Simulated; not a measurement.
# ClH6HfN3: molecular dynamics

Aim: follow the molecule's vibrations and see whether its bonds hold. The start is relaxed first. Runs: 150 steps of 0.5 fs under a Langevin thermostat at 200 K; 150 steps of 0.5 fs at constant energy, with velocities drawn for 500 K.

Method: RKS B3LYP-D4/def2-SVP.

## (1) The system as given

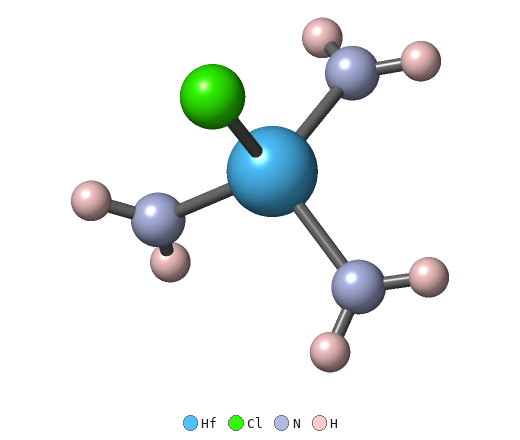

Start, viewed from a chosen angle; hafnium blue, chlorine green, nitrogen light blue, hydrogen pink.

Coordinates:

```xyz
11

Hf    0.0000    0.0000    0.0000
Cl    0.0000    0.0000    2.5200
N     2.0840    0.0000   -0.7359
H     2.5823   -0.9180   -0.9166
H     2.5853    0.9180   -0.9082
N    -1.0409    1.8034   -0.7359
H    -2.0610    1.7482   -1.0186
H    -0.5204    2.7241   -0.8065
N    -1.0409   -1.8034   -0.7359
H    -1.5759   -2.4197   -0.0595
H    -1.0055   -2.0526   -1.7656
```

## (2) Relaxing the start

input.yaml reads:

```yaml
crystal:
  periodic: [false, false, false]
  atoms:
    - { symbol: Hf, position_ang: [0.0, 0.0, 0.0] }
    - { symbol: Cl, position_ang: [0.0, 0.0, 2.52] }
    - { symbol: "N", position_ang: [2.084, 0.0, -0.7359] }
    - { symbol: H, position_ang: [2.5823, -0.918, -0.9166] }
    - { symbol: H, position_ang: [2.5853, 0.918, -0.9082] }
    - { symbol: "N", position_ang: [-1.0409, 1.8034, -0.7359] }
    - { symbol: H, position_ang: [-2.061, 1.7482, -1.0186] }
    - { symbol: H, position_ang: [-0.5204, 2.7241, -0.8065] }
    - { symbol: "N", position_ang: [-1.0409, -1.8034, -0.7359] }
    - { symbol: H, position_ang: [-1.5759, -2.4197, -0.0595] }
    - { symbol: H, position_ang: [-1.0055, -2.0526, -1.7656] }
basis:
  gaussian: { orbitals: def2-SVP }
hamiltonian:
  xc: b3lyp
  dispersion: d4
relax:
  f_tol: 0.02
  max_steps: 40
output:
  orbitals: {}
```

Started as:

```bash
$ dft run input.yaml --threads 2 --pin off --max-ram 3072MiB --backend cpu --events-out ev --progress --plain --runs-dir out
```

The program printed, cut to the lines that bear on the results:

```text
Warning: RAYON_NUM_THREADS=2 ignored (pool sized by the plan → 2); use --threads N
[...]
Functional definition: B3LYP
[...]
1328 factors; integrals over basis functions are off by at most 2.7e-4 eV
[...]
mean field -18394.91004954 eV, -676.0004758026 hartree, gradient 2.1e-5 eV, S^2 0.000000; 0 other end points of the search recorded, 0 dependent functions left out
[...]
reference -18394.91041771 eV, -676.0004893327 hartree; 28, 28 occupied and 94, 94 virtual orbitals, 1328 factors
relax step   1: F+E_penalty+E_count = -18395.22527031 eV  Δ(F+E_penalty+E_count) = +0.000e0 eV  max|allowed force component| = 2.142e0 eV/Å  Δτ_max = 0.0000 Å  (30 SCF iters, accepted)
[...]
relax step   3: F+E_penalty+E_count = -18396.56278468 eV  Δ(F+E_penalty+E_count) = -6.885e-2 eV  max|allowed force component| = 9.496e-1 eV/Å  Δτ_max = 0.1950 Å  (35 SCF iters, accepted)
[...]
relax step   5: F+E_penalty+E_count = -18396.65659938 eV  Δ(F+E_penalty+E_count) = -7.632e-2 eV  max|allowed force component| = 1.604e-1 eV/Å  Δτ_max = 0.1997 Å  (30 SCF iters, accepted)
[...]
relax step   7: F+E_penalty+E_count = -18396.68852198 eV  Δ(F+E_penalty+E_count) = -1.282e-2 eV  max|allowed force component| = 8.444e-2 eV/Å  Δτ_max = 0.2000 Å  (29 SCF iters, accepted)
[...]
relax step   8: F+E_penalty+E_count = -18396.69099800 eV  Δ(F+E_penalty+E_count) = -2.476e-3 eV  max|allowed force component| = 3.542e-2 eV/Å  Δτ_max = 0.0900 Å  (29 SCF iters, accepted)
[...]
relax step   9: F+E_penalty+E_count = -18396.69197793 eV  Δ(F+E_penalty+E_count) = -9.799e-4 eV  max|allowed force component| = 9.509e-3 eV/Å  Δτ_max = 0.0328 Å  (29 SCF iters, accepted)
1328 factors; integrals over basis functions are off by at most 2.8e-4 eV
[...]
mean field -18396.33400224 eV, -676.0528050994 hartree, gradient 2.5e-5 eV, S^2 0.000000; 1 other end points of the search recorded, 0 dependent functions left out
[...]
reference -18396.33436852 eV, -676.0528185597 hartree; 28, 28 occupied and 94, 94 virtual orbitals, 1328 factors
Total energy: -18396.69234421 eV, -676.0659739236 hartree
Atom 0 at     0.020149    -0.013818     0.042681 Å, force     0.001750     0.002009    -0.008089 eV/Å
Atom 1 at     0.113863    -0.078383     2.447519 Å, force     0.000817    -0.000102     0.000774 eV/Å
Atom 2 at     1.874590    -0.011588    -0.800308 Å, force     0.009509    -0.001524    -0.003176 eV/Å
Atom 3 at     2.637999    -0.626148    -0.514225 Å, force    -0.002123    -0.002573     0.006074 eV/Å
Atom 4 at     2.232430     0.628472    -1.507281 Å, force    -0.008349     0.001445     0.001471 eV/Å
Atom 5 at    -0.933163     1.650102    -0.644148 Å, force    -0.006452     0.007313    -0.004092 eV/Å
Atom 6 at    -1.689476     1.693168    -1.325030 Å, force     0.000883    -0.007311    -0.000691 eV/Å
Atom 7 at    -0.771770     2.594035    -0.290257 Å, force     0.004329    -0.001290     0.006268 eV/Å
Atom 8 at    -0.969921    -1.617464    -0.730477 Å, force    -0.002712    -0.007445    -0.004288 eV/Å
Atom 9 at    -1.855028    -1.977107    -0.370543 Å, force    -0.000075     0.003413     0.004589 eV/Å
Atom 10 at    -0.652673    -2.241269    -1.470630 Å, force     0.002423     0.006065     0.001160 eV/Å
Dipole moment:    -0.023743     0.016204    -0.617489 e Å
```

It took 44 s on 2 threads of Arm Neoverse V1, shared host; peak memory 0.3 GiB.

The steps of the relaxation:

```
step  energy from step 1 (eV)  largest force component (eV/Å)
   1                   0.0000                          2.1422
   2                  -1.2687                          0.7892
   3                  -1.3375                          0.9496
   4                  -1.3550                          0.8167
   5                  -1.4313                          0.1604
   6                  -1.4504                          0.2040
   7                  -1.4633                          0.0844
   8                  -1.4657                          0.0354
   9                  -1.4667                          0.0095
```

Step 1 is the start.

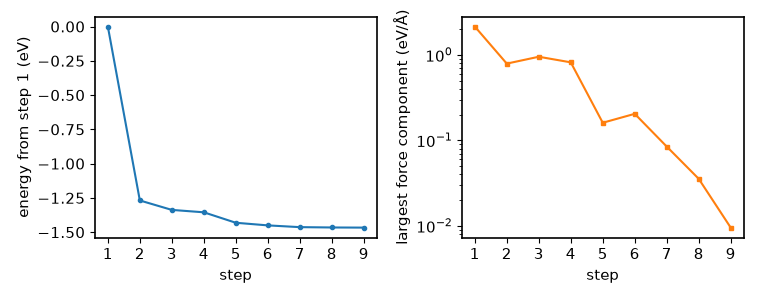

Energy and largest force along the relaxation.

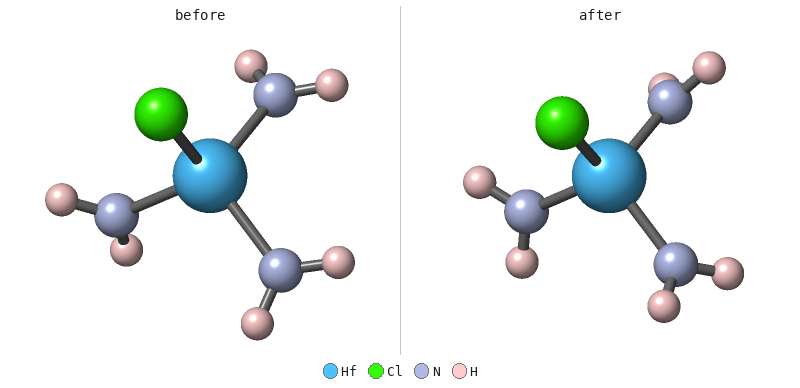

Before and after, at one scale.

After: Bond lengths: Hf1–Cl2 2.408 Å, Hf1–N3 2.037 Å, N3–H4 1.021 Å, N3–H5 1.019 Å, Hf1–N6 2.037 Å, N6–H7 1.019 Å, N6–H8 1.021 Å, Hf1–N9 2.037 Å, N9–H10 1.021 Å, N9–H11 1.019 Å. Angles (14 of 15 angles, heavy atoms first): Cl2–Hf1–N3 112.2°, Cl2–Hf1–N6 112.1°, Cl2–Hf1–N9 112.1°, N3–Hf1–N6 106.6°, N3–Hf1–N9 106.6°, N6–Hf1–N9 106.7°, Hf1–N3–H4 124.3°, Hf1–N3–H5 127.4°, Hf1–N6–H7 127.4°, Hf1–N6–H8 124.4°, Hf1–N9–H10 124.4°, Hf1–N9–H11 127.3°, H4–N3–H5 108.1°, H7–N6–H8 108.1°.

## (3) Run 1

150 steps of 0.5 fs under a Langevin thermostat at 200 K, from the relaxed start.

input.yaml reads:

```yaml
crystal:
  periodic: [false, false, false]
  atoms:
    - { symbol: Hf, position_ang: [0.020149, -0.013818, 0.042681] }
    - { symbol: Cl, position_ang: [0.113863, -0.078383, 2.447519] }
    - { symbol: "N", position_ang: [1.87459, -0.011588, -0.800308] }
    - { symbol: H, position_ang: [2.637999, -0.626148, -0.514225] }
    - { symbol: H, position_ang: [2.23243, 0.628472, -1.507281] }
    - { symbol: "N", position_ang: [-0.933163, 1.650102, -0.644148] }
    - { symbol: H, position_ang: [-1.689476, 1.693168, -1.32503] }
    - { symbol: H, position_ang: [-0.77177, 2.594035, -0.290257] }
    - { symbol: "N", position_ang: [-0.969921, -1.617464, -0.730477] }
    - { symbol: H, position_ang: [-1.855028, -1.977107, -0.370543] }
    - { symbol: H, position_ang: [-0.652673, -2.241269, -1.47063] }
basis:
  gaussian: { orbitals: def2-SVP }
hamiltonian:
  xc: b3lyp
  dispersion: d4
md:
  timestep: 0.5
  n_steps: 150
  ensemble: nvt_langevin
  temperature: 200.0
  initial_velocities: maxwell_boltzmann
  seed: 88308
  friction: 0.05
```

Started as:

```bash
$ dft run input.yaml --threads 2 --pin off --max-ram 3072MiB --backend cpu --events-out ev --progress --plain --runs-dir out
```

The program printed, cut to the lines that bear on the results:

```text
Warning: RAYON_NUM_THREADS=2 ignored (pool sized by the plan → 2); use --threads N
[...]
[... 1 set-up line as earlier in the session ...]
[...]
1325 factors; integrals over basis functions are off by at most 3.2e-4 eV
[...]
mean field -18396.33400000 eV, -676.0528050169 hartree, gradient 1.8e-5 eV, S^2 0.000000; 0 other end points of the search recorded, 0 dependent functions left out
[...]
reference -18396.33436609 eV, -676.0528184707 hartree; 28, 28 occupied and 94, 94 virtual orbitals, 1325 factors
md step     0: t =     0.00 fs  T =   181.8 K  F+E_penalty+E_count = -18396.69197563 eV  E_kin = 0.258520 eV  (28 SCF iters)
[...]
md step    18: t =     9.00 fs  T =   185.5 K  F+E_penalty+E_count = -18396.62872047 eV  E_kin = 0.263769 eV  (29 SCF iters, 3 dispersion substeps)
[...]
md step    36: t =    18.00 fs  T =   229.2 K  F+E_penalty+E_count = -18396.51672855 eV  E_kin = 0.325833 eV  (32 SCF iters, 3 dispersion substeps)
[...]
md step    54: t =    27.00 fs  T =   226.9 K  F+E_penalty+E_count = -18396.49776218 eV  E_kin = 0.322644 eV  (32 SCF iters, 3 dispersion substeps)
[...]
md step    72: t =    36.00 fs  T =   220.5 K  F+E_penalty+E_count = -18396.41256696 eV  E_kin = 0.313488 eV  (32 SCF iters, 3 dispersion substeps)
md step    73: t =    36.50 fs  T =   202.2 K  F+E_penalty+E_count = -18396.40458472 eV  E_kin = 0.287546 eV  (32 SCF iters, 3 dispersion substeps)
md step    74: t =    37.00 fs  T =   192.7 K  F+E_penalty+E_count = -18396.39671437 eV  E_kin = 0.273951 eV  (31 SCF iters, 3 dispersion substeps)
```

## (4) More of the same log: dynamics from the start

Output, continued, cut to the lines that bear on the results:

```text
md step    75: t =    37.50 fs  T =   168.7 K  F+E_penalty+E_count = -18396.38723442 eV  E_kin = 0.239802 eV  (28 SCF iters, 3 dispersion substeps)
[...]
md step    94: t =    47.00 fs  T =   187.1 K  F+E_penalty+E_count = -18396.35264648 eV  E_kin = 0.265998 eV  (31 SCF iters, 3 dispersion substeps)
[...]
md step   113: t =    56.50 fs  T =   213.3 K  F+E_penalty+E_count = -18396.33679164 eV  E_kin = 0.303306 eV  (30 SCF iters, 3 dispersion substeps)
[...]
md step   132: t =    66.00 fs  T =   187.3 K  F+E_penalty+E_count = -18396.31416683 eV  E_kin = 0.266344 eV  (32 SCF iters, 3 dispersion substeps)
[...]
md step   149: t =    74.50 fs  T =   188.2 K  F+E_penalty+E_count = -18396.43548429 eV  E_kin = 0.267639 eV  (30 SCF iters, 3 dispersion substeps)
[...]
Atom 1 at     0.147787    -0.023132     2.387765 Å, force     0.024747    -0.034488     1.022913 eV/Å
Atom 2 at     1.950247    -0.237151    -0.663712 Å, force    -0.173704     0.536255    -1.947589 eV/Å
Atom 3 at     2.813843    -0.609808    -0.315740 Å, force     0.561647    -0.288232     0.327733 eV/Å
Atom 4 at     2.126451     0.089783    -1.654508 Å, force    -0.117657    -0.353475     1.326018 eV/Å
Atom 5 at    -0.681154     1.706027    -0.540201 Å, force     0.235095     1.270148    -0.000850 eV/Å
Atom 6 at    -1.322439     1.931950    -1.288320 Å, force    -0.237998     0.067154    -0.198087 eV/Å
Atom 7 at    -0.272174     2.587127    -0.186084 Å, force    -0.281831    -0.371850    -0.190696 eV/Å
Atom 8 at    -1.239902    -1.409057    -0.793070 Å, force    -0.663616    -0.187373    -0.130039 eV/Å
Atom 9 at    -2.287866    -1.304732    -0.708531 Å, force     1.392003    -0.323395    -0.121975 eV/Å
Atom 10 at    -1.012373    -2.265423    -1.333188 Å, force    -0.368411     0.658809     0.380759 eV/Å
Dipole moment:     0.007031     0.052525    -0.649155 e Å
```

Wall time 11 min (2 threads of Arm Neoverse V1, shared host); peak memory 0.3 GiB.

## (5) What the atoms did

One step in 6; energies are changes from step 0:

```
time (fs)  T (K)  potential energy change (meV/atom)
      0.0    182                                 0.0
      3.0    166                                 4.2
      6.0    131                                 8.4
      9.0    186                                 5.8
     12.0    127                                12.8
     15.0    162                                16.6
     18.0    229                                15.9
     21.0    286                                11.8
     24.0    238                                11.8
     27.0    227                                17.7
     30.0    183                                17.5
     33.0    241                                17.6
     36.0    220                                25.4
     39.0    173                                27.8
     42.0    224                                25.6
     45.0    262                                19.4
     48.0    217                                30.8
     51.0    362                                23.4
     54.0    348                                17.7
     57.0    206                                32.0
     60.0    214                                28.2
     63.0    275                                22.2
     66.0    187                                34.3
     69.0    230                                26.7
     72.0    261                                23.9
     75.0    192                                22.9
```

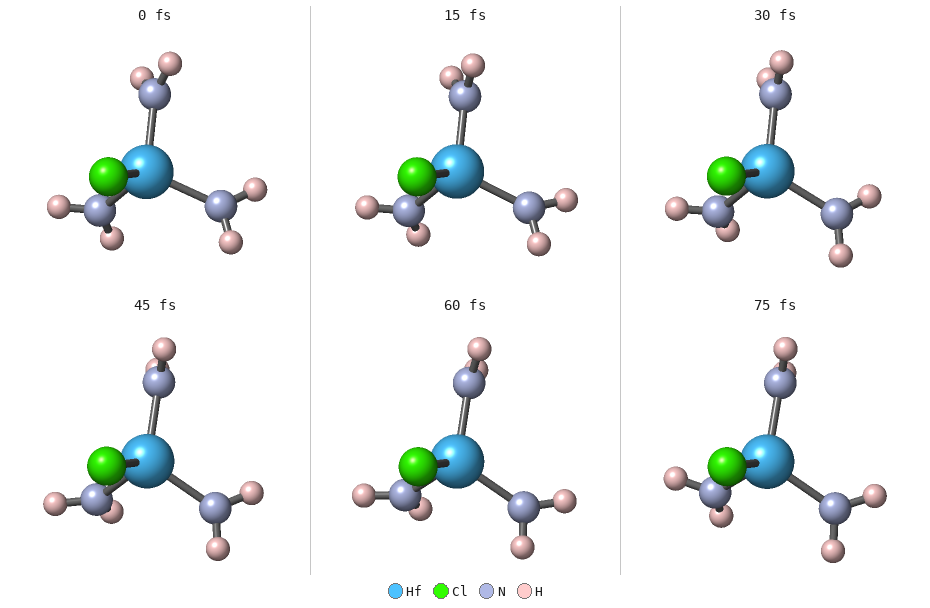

The system at six times, viewed from a chosen angle. Sticks join atoms within a bonding distance in each frame.

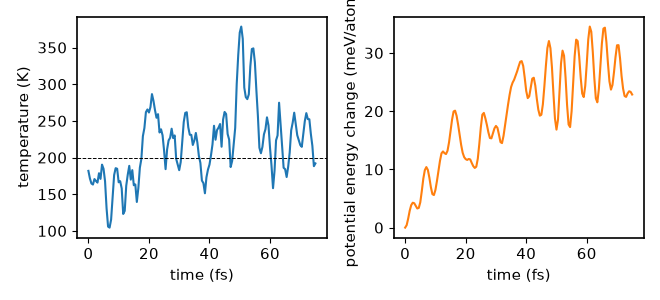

Traces against time; each panel has its own scale. The dashed line is the set temperature.

## (6) Snapshots as a file

Extended XYZ, with forces in eV/Å:

```xyz
11
time_fs=9.5 T=185 dE=0.0615
Hf    0.034   -0.024    0.041   -0.666    0.224    0.237
Cl    0.120   -0.051    2.442    0.048   -0.061    0.131
N     1.836    0.005   -0.823    0.963    0.572   -0.704
H     2.593   -0.539   -0.430    0.320   -0.419    0.208
H     2.287    0.639   -1.497   -0.419   -0.199    0.220
N    -0.924    1.651   -0.586   -0.177   -0.038   -0.278
H    -1.640    1.735   -1.312    0.133    0.019    0.202
H    -0.744    2.569   -0.186   -0.034    0.147    0.007
N    -0.989   -1.577   -0.764    0.091   -0.189   -0.131
H    -1.832   -1.889   -0.284   -0.191   -0.163   -0.071
H    -0.776   -2.218   -1.530   -0.070    0.107    0.180
11
time_fs=19.0 T=262 dE=0.1415
Hf    0.045   -0.033    0.033   -0.730    0.732    0.496
Cl    0.131   -0.035    2.448    0.064   -0.063   -0.059
N     1.845    0.004   -0.845    0.517    0.880   -1.010
H     2.597   -0.463   -0.368    0.701   -0.405    0.173
H     2.253    0.637   -1.562   -0.371   -0.588    0.613
N    -0.920    1.652   -0.582    0.356   -0.490    0.113
H    -1.539    1.780   -1.367   -0.330    0.019   -0.256
H    -0.741    2.549   -0.154    0.041    0.462    0.172
N    -1.037   -1.511   -0.789   -1.011   -1.439   -0.612
H    -1.957   -1.821   -0.437    0.311    0.470    0.223
H    -0.899   -2.179   -1.559    0.453    0.423    0.148
11
time_fs=28.0 T=227 dE=0.1693
Hf    0.063   -0.040    0.024   -0.671    0.815    0.310
Cl    0.159   -0.032    2.445    0.042   -0.052   -0.212
N     1.890   -0.003   -0.868    0.875    0.148   -0.563
H     2.718   -0.446   -0.440   -0.320    0.122   -0.230
H     2.230    0.565   -1.672   -0.365   -0.491    0.736
N    -0.921    1.657   -0.578    0.452   -0.025    0.294
H    -1.486    1.815   -1.407   -0.136   -0.063   -0.014
H    -0.762    2.559   -0.116   -0.055   -0.162   -0.121
N    -1.121   -1.478   -0.788    0.483   -0.093   -0.277
H    -2.113   -1.595   -0.522    0.619   -0.353   -0.522
H    -0.754   -2.074   -1.553   -0.922    0.156    0.599
11
time_fs=37.5 T=169 dE=0.3047
Hf    0.077   -0.043    0.025   -0.387    1.053   -0.193
Cl    0.171   -0.026    2.445    0.058   -0.042   -0.335
N     1.945   -0.053   -0.888    0.194    0.365   -0.753
H     2.790   -0.444   -0.443   -0.340    0.116   -0.252
H     2.255    0.443   -1.772   -0.504   -0.713    1.354
N    -0.904    1.682   -0.578    0.709   -0.311    0.630
H    -1.382    1.825   -1.452   -0.404   -0.251   -0.591
H    -0.864    2.611   -0.155    0.193   -0.110    0.253
N    -1.189   -1.435   -0.768   -1.183   -1.237   -1.036
H    -2.226   -1.639   -0.721    1.334    0.719    0.477
H    -0.927   -2.096   -1.523    0.330    0.411    0.447
11
time_fs=47.0 T=187 dE=0.3393
Hf    0.082   -0.042    0.032   -0.001    0.632   -0.642
Cl    0.173   -0.035    2.418    0.037   -0.060    0.088
N     1.970   -0.118   -0.866   -0.997    0.894   -1.842
H     2.786   -0.537   -0.444    0.498   -0.153   -0.025
H     2.214    0.300   -1.838   -0.350   -0.926    2.248
N    -0.841    1.697   -0.578    0.724    0.235    1.393
H    -1.191    1.742   -1.511   -0.558    0.141   -0.936
H    -0.879    2.645   -0.153    0.101   -0.842   -0.344
N    -1.216   -1.415   -0.795   -0.721    0.196    0.476
H    -2.249   -1.469   -0.545    1.690   -0.099   -0.586
H    -0.937   -2.118   -1.485   -0.424   -0.018    0.171
11
time_fs=56.0 T=257 dE=0.3238
Hf    0.084   -0.040    0.040    0.296    0.064   -0.346
Cl    0.168   -0.050    2.383    0.043   -0.082    0.793
N     1.964   -0.154   -0.773   -0.285    0.623   -2.565
H     2.777   -0.625   -0.443    0.837   -0.595    0.691
H     2.234    0.111   -1.780   -0.701   -0.217    1.839
N    -0.762    1.695   -0.529    0.101    0.985    0.463
H    -1.130    1.743   -1.458   -0.501   -0.042   -0.877
H    -0.770    2.662   -0.178    0.146   -0.505    0.095
N    -1.198   -1.378   -0.808   -1.541    0.304    0.723
H    -2.221   -1.405   -0.563    1.111    0.343   -0.107
H    -1.086   -2.195   -1.366    0.495   -0.878   -0.710
11
time_fs=65.5 T=173 dE=0.3760
Hf    0.074   -0.044    0.048    0.181   -0.129   -0.569
Cl    0.146   -0.037    2.365    0.035   -0.080    1.295
N     1.960   -0.200   -0.702   -1.344    1.042   -2.930
H     2.764   -0.614   -0.320    1.566   -0.710    0.530
H     2.121    0.064   -1.738   -0.026   -0.484    2.180
N    -0.717    1.716   -0.520    0.343   -0.071    0.449
H    -1.189    1.752   -1.401   -0.535    0.446   -0.696
H    -0.514    2.632   -0.135   -0.111    0.234   -0.151
N    -1.198   -1.369   -0.827   -1.858   -0.134    0.373
H    -2.234   -1.291   -0.563    1.714   -0.168   -0.469
H    -1.096   -2.219   -1.380    0.035    0.054   -0.012
11
time_fs=75.0 T=192 dE=0.2515
Hf    0.062   -0.047    0.053   -0.370   -0.974   -0.468
Cl    0.148   -0.023    2.388    0.025   -0.035    1.023
N     1.950   -0.237   -0.664   -0.174    0.536   -1.948
H     2.814   -0.610   -0.316    0.562   -0.288    0.328
H     2.127    0.090   -1.655   -0.118   -0.353    1.326
N    -0.681    1.706   -0.540    0.235    1.270   -0.001
H    -1.322    1.932   -1.288   -0.238    0.067   -0.198
H    -0.272    2.587   -0.186   -0.282   -0.372   -0.191
N    -1.240   -1.409   -0.793   -0.664   -0.187   -0.130
H    -2.288   -1.305   -0.709    1.392   -0.323   -0.122
H    -1.012   -2.265   -1.333   -0.368    0.659    0.381
```

Reading of run 1. Against a set 200 K the second half averages 239 K with a spread of 51 K. The bonding pattern survives the run.

## (7) Run 2

150 steps of 0.5 fs at constant energy, with velocities drawn for 500 K, starting from the last frame of an earlier run, with new velocities.

input.yaml reads:

```yaml
crystal:
  periodic: [false, false, false]
  atoms:
    - { symbol: Hf, position_ang: [0.061632, -0.046803, 0.05332] }
    - { symbol: Cl, position_ang: [0.147787, -0.023132, 2.387765] }
    - { symbol: "N", position_ang: [1.950247, -0.237151, -0.663712] }
    - { symbol: H, position_ang: [2.813843, -0.609808, -0.31574] }
    - { symbol: H, position_ang: [2.126451, 0.089783, -1.654508] }
    - { symbol: "N", position_ang: [-0.681154, 1.706027, -0.540201] }
    - { symbol: H, position_ang: [-1.322439, 1.93195, -1.28832] }
    - { symbol: H, position_ang: [-0.272174, 2.587127, -0.186084] }
    - { symbol: "N", position_ang: [-1.239902, -1.409057, -0.79307] }
    - { symbol: H, position_ang: [-2.287866, -1.304732, -0.708531] }
    - { symbol: H, position_ang: [-1.012373, -2.265423, -1.333188] }
basis:
  gaussian: { orbitals: def2-SVP }
hamiltonian:
  xc: b3lyp
  dispersion: d4
md:
  timestep: 0.5
  n_steps: 150
  ensemble: nve
  temperature: 500.0
  initial_velocities: maxwell_boltzmann
  seed: 49607
```

Started as:

```bash
$ dft run input.yaml --threads 2 --pin off --max-ram 3072MiB --backend cpu --events-out ev --progress --plain --runs-dir out
```

The program printed, cut to the lines that bear on the results:

```text
Warning: RAYON_NUM_THREADS=2 ignored (pool sized by the plan → 2); use --threads N
[...]
[... 1 set-up line as earlier in the session ...]
[...]
1324 factors; integrals over basis functions are off by at most 3.5e-4 eV
[...]
mean field -18396.07563172 eV, -676.0433101579 hartree, gradient 5.9e-5 eV, S^2 0.000000; 0 other end points of the search recorded, 0 dependent functions left out
[...]
reference -18396.07599230 eV, -676.0433234088 hartree; 28, 28 occupied and 94, 94 virtual orbitals, 1324 factors
md step     0: t =     0.00 fs  T =   500.0 K  F+E_penalty+E_count = -18396.44049031 eV  E_kin = 0.581670 eV  conserved = -18395.85882032 eV  (28 SCF iters)
[...]
md step    18: t =     9.00 fs  T =   440.0 K  F+E_penalty+E_count = -18396.37112989 eV  E_kin = 0.511891 eV  conserved = -18395.85923911 eV  (30 SCF iters, 3 dispersion substeps)
[...]
md step    36: t =    18.00 fs  T =   305.0 K  F+E_penalty+E_count = -18396.21234480 eV  E_kin = 0.354762 eV  conserved = -18395.85758294 eV  (31 SCF iters, 3 dispersion substeps)
[...]
md step    54: t =    27.00 fs  T =   332.5 K  F+E_penalty+E_count = -18396.24218120 eV  E_kin = 0.386814 eV  conserved = -18395.85536732 eV  (31 SCF iters, 3 dispersion substeps)
[...]
md step    72: t =    36.00 fs  T =   399.2 K  F+E_penalty+E_count = -18396.31999567 eV  E_kin = 0.464442 eV  conserved = -18395.85555409 eV  (32 SCF iters, 3 dispersion substeps)
md step    73: t =    36.50 fs  T =   389.8 K  F+E_penalty+E_count = -18396.30884722 eV  E_kin = 0.453521 eV  conserved = -18395.85532612 eV  (32 SCF iters, 3 dispersion substeps)
md step    74: t =    37.00 fs  T =   406.6 K  F+E_penalty+E_count = -18396.32972988 eV  E_kin = 0.473070 eV  conserved = -18395.85665947 eV  (32 SCF iters, 3 dispersion substeps)
```

[end of part 1 of 2]
